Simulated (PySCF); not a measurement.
## Electronic structure of GaAs (triplet) in real space

```
atom   x (Å)   y (Å)    z (Å)
  Ga  0.0000  0.0000  -1.3386
  As  0.0000  0.0000   1.2314
```

The calculation used PySCF 2.14.0, PBE0/cc-pVTZ(-PP), non-relativistic Hamiltonian with scalar-relativistic core potentials where named, at a bond length of 2.570 Å.

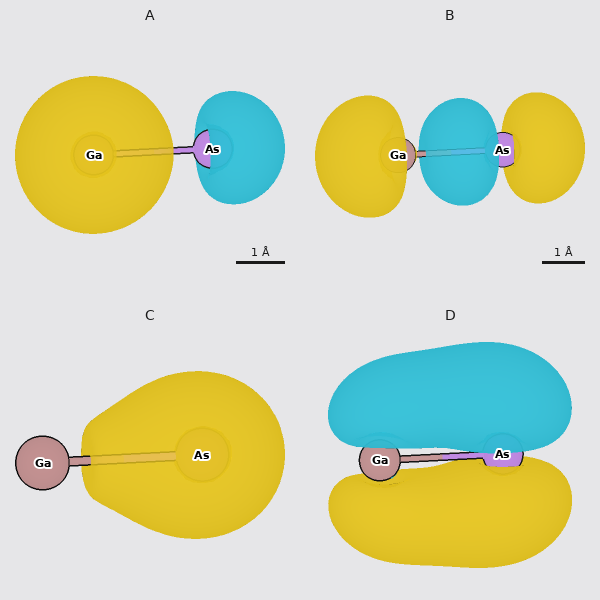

Figure 1. Four frontier β-spin orbitals, each drawn at the value that holds 80 % of its norm (yellow and cyan are the two phases), in no order; of a degenerate pair one member is drawn.

Name the orbitals and rank them from lowest to highest energy.

Answer. Orbital C: σ, occupied in this spin, −14.58 eV; mainly on As (90 %).
Orbital A: σ, occupied in this spin, −9.86 eV; mainly on Ga (80 %).
Orbital B: σ, occupied in this spin, −5.31 eV; shared between the atoms (Ga 45 %, As 55 %).
Orbital D: π, empty in this spin, −3.13 eV; bonding, with no node between the atoms.

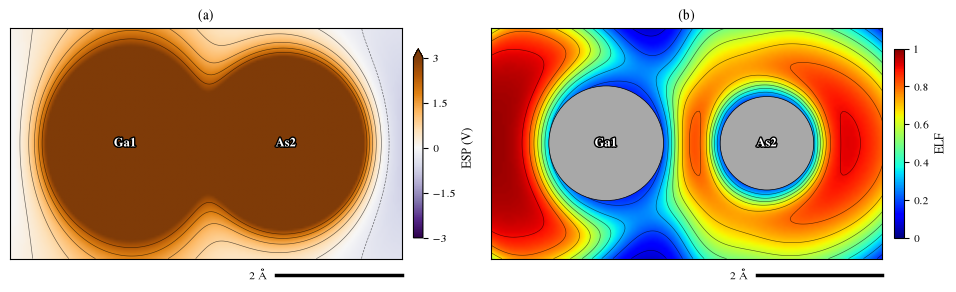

Figure 2. (a) electrostatic potential; (b) electron localisation function on a plane that holds the molecular axis. Grey discs cover the atomic cores in the ELF map.

Read the bonding off the picture.

Answer. The section cuts through Ga and As sites.
Ga–As (2.57 Å): the ELF peaks at about 0.80 in the valence shell of As, 1.2 Å from its nucleus, and is about 0.75 at the midpoint.
The ELF also peaks beside As2, away from the bonds: non-bonding electrons, paired or unpaired.
Outside the dense part of the molecule the potential is most negative (−0.7 V) near As2.

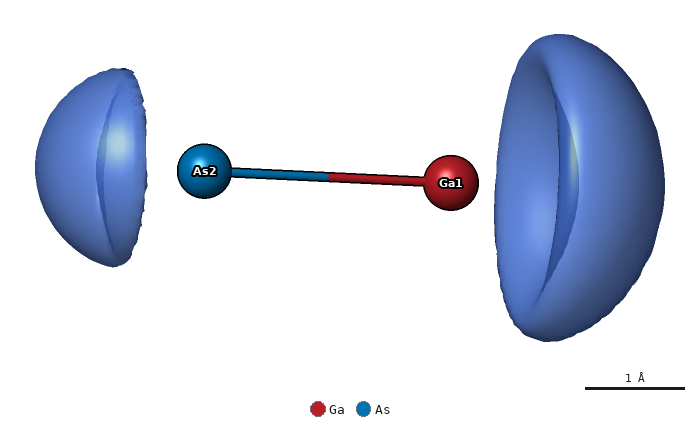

Figure 3. Isosurface of the ELF at 0.85 (blue), seen from one side. Only the valence region is drawn (cores and ρ < 0.01 e/Å³ removed).

Identify the bonds, lone pairs and shells in this picture.

Answer. At this value the surface marks out one lobe on As, pointing away from the bonds (non-bonding electrons) and one lobe on Ga, pointing away from the bonds (non-bonding electrons).
